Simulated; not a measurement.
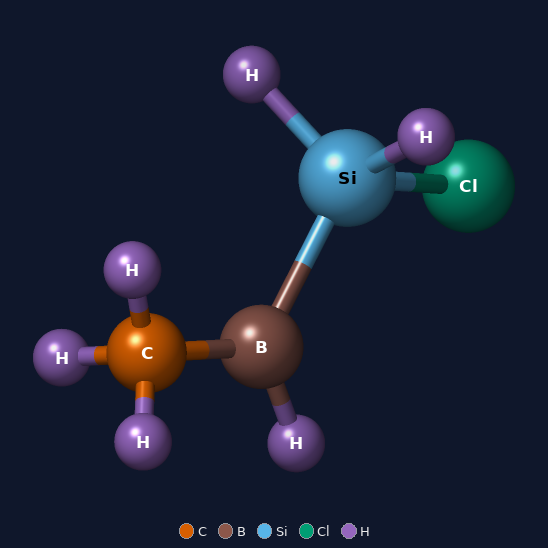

The picture shows the input geometry.

Input:

```yaml
crystal:
  periodic: [false, false, false]
  atoms:
    - {symbol: C, position_ang: [-1.408847, 0.711366, -0.039345]}
    - {symbol: B, position_ang: [-0.468218, -0.507022, -0.229398]}
    - {symbol: Si, position_ang: [1.486989, -0.378382, 0.236392]}
    - {symbol: Cl, position_ang: [2.612559, -1.954019, -0.487014]}
    - {symbol: H, position_ang: [-1.044720, 1.520045, 0.596968]}
    - {symbol: H, position_ang: [-1.497472, 1.128703, -1.058324]}
    - {symbol: H, position_ang: [-2.428702, 0.440116, 0.245537]}
    - {symbol: H, position_ang: [-0.910328, -1.520116, -0.691537]}
    - {symbol: H, position_ang: [1.643323, -0.365040, 1.718615]}
    - {symbol: H, position_ang: [2.098416, 0.873249, -0.289094]}
basis:
  gaussian: {orbitals: "6-31G*"}
hamiltonian: {xc: {name: BLYP}, dispersion: d4}
md: {timestep: 1 fs, n_steps: 20, ensemble: nve, temperature: 700, initial_velocities: maxwell_boltzmann, seed: 593}
```

It was started with:

```sh
dft run in.yaml --threads 2 --pin off --events-out ev --progress --plain --max-ram 4352MiB
```

What the program printed (its end):

```
mean field -22208.95573338 eV, -816.1640694310 hartree, gradient 9.7e-6 eV, S^2 0.000000; 1 other end points of the search recorded, 0 dependent functions left out
the calculation of the forces begins
reference -22208.95605886 eV, -816.1640813920 hartree; 24, 24 occupied and 56, 56 virtual orbitals, 1009 factors
md step    20: t =    20.00 fs  T =   324.1 K  F+E_penalty+E_count = -22209.38989427 eV  E_kin = 0.335131 eV  conserved = -22209.05476374 eV  (26 SCF iters, 5 dispersion substeps)
Total energy: -22209.39021975 eV, -816.1800365103 hartree
Atom 0 at    -1.342047     0.739731    -0.007207 Å, force    -2.223595    -1.760241    -0.030275 eV/Å
Atom 1 at    -0.508294    -0.553455    -0.254814 Å, force     0.364658    -0.380804    -0.122408 eV/Å
Atom 2 at     1.442222    -0.397421     0.192414 Å, force     0.456820     2.092319     0.198815 eV/Å
Atom 3 at     2.633071    -1.941521    -0.463715 Å, force     0.551615    -0.594638    -0.317158 eV/Å
Atom 4 at    -0.954285     1.443239     0.673807 Å, force     0.821478     0.919503     1.559549 eV/Å
Atom 5 at    -1.307837     1.342526    -0.924171 Å, force    -0.629452    -0.137138    -0.644751 eV/Å
Atom 6 at    -2.421594     0.438231     0.342869 Å, force     1.399213     0.892837    -0.939300 eV/Å
Atom 7 at    -0.942692    -1.622147    -0.662375 Å, force    -0.088617     0.554448     0.124121 eV/Å
Atom 8 at     1.585100    -0.326759     1.707003 Å, force    -0.044004    -0.037349    -0.267807 eV/Å
Atom 9 at     2.061571     1.052771    -0.319420 Å, force    -0.608117    -1.548937     0.439214 eV/Å
Dipole moment:    -0.477741     0.314860     0.049611 e Å
```

The run converged.

The run behind this (10 atoms in its input) took 33 s of wall time on 2 threads of Arm Neoverse V1. The host was shared, so the time is rough. The program was a development build.
